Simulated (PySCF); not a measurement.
Input file:

```
{"job": {"kind": "sp", "xc": "wB97X", "basis": "ma-def2-TZVP", "d3": "d3bj", "grid": 2}, "charge": -1, "multiplicity": 1}
Cl    -1.108175     1.897236    -0.604550
Si     0.032450     0.021087    -0.242481
Cl    -1.111668    -1.852339     0.099521
Cl     2.272361     0.006232    -0.218329
H      0.033881     0.299182     1.218818
H      0.061699    -0.248647    -1.705139
```

Run with:

```sh
OMP_NUM_THREADS=1 python redox_run.py task.json out
```

Geometry: PBE0-D3(BJ)/ma-def2-SVP.

Computed with DFT single point, gas phase, functional wB97X in PySCF 2.14.0, density-fitted response routines.

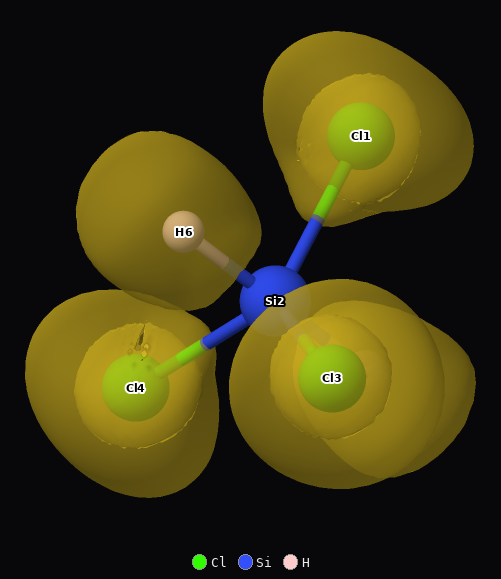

Cl3H2Si (SMILES Cl[SiH2-](Cl)Cl) (charge −1). Isosurface of the ELF at 0.8 (yellow), seen at an oblique angle. Core shells and regions of very low density are left out.

Question: Describe the localisation domains.

Answer: The ELF exceeds this value in two regions around hydrogen nuclei and three regions on Cl in which the atom's valence shell and bonds are merged.

Values along some short contacts:
Si–Cl (2.22 Å): the ELF peaks at about 0.85 between the atoms: a polar covalent bond. Si–H (1.49 Å): the ELF climbs to about 1 towards the hydrogen, as it does in any bond to H.

Run time: the PySCF run behind this (6 atoms in its input) took 7.3 s of wall time on one thread of Arm Neoverse V2, with a peak memory of 0.65 GiB. The host was shared with other jobs, which can slow a run.
